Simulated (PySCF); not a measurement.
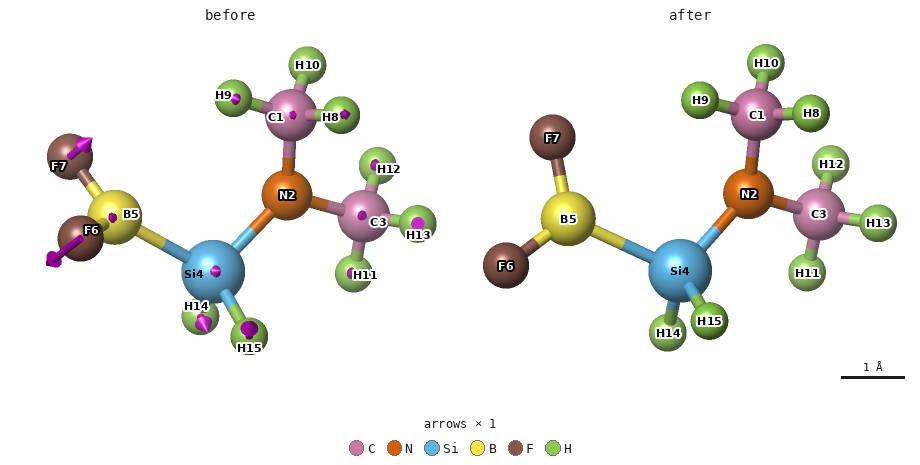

The structure of C2H8BF2NSi before (left) and after (right) a relaxation, at one scale. The purple arrows give the displacements, at their true length.

Style: ball-and-stick. Shown at a tilt.

The start comes from GFN2-xTB. Its atoms were then displaced at random by about 0.01 Å.

Method: PBE0-D3(BJ)/def2-SVP geometry optimisation, gas phase in PySCF. 

**Describe what moved and what it gained.**

The largest move after the best rigid fit is that of F6, 1.06 Å. By element the largest moves are F 1.06 Å, H 0.50 Å, Si 0.18 Å, C 0.14 Å, B 0.14 Å, N 0.04 Å. Among the contacts that change: Si4–B5 1.942 → 2.032 Å, Si4–H14 1.470 → 1.497 Å, Si4–H15 1.483 → 1.508 Å, C1–H8 1.125 → 1.109 Å. Bond angles that change, for instance: B5–Si4–H15 113.0° → 106.9°, B5–Si4–H14 115.8° → 109.8°, N2–Si4–H14 102.4° → 108.0°. Among other motions, groups turn about Si4–B5 by about 55°. The energy falls by 6.60 kcal/mol in 20 geometry steps.

Timing: the PBE0-D3(BJ)/def2-SVP geometry optimisation behind this (15 atoms in its input) took 4.8 min of wall time on one thread of Arm Neoverse N1, with a peak memory of 0.62 GiB. The host was shared, so the time is rough.
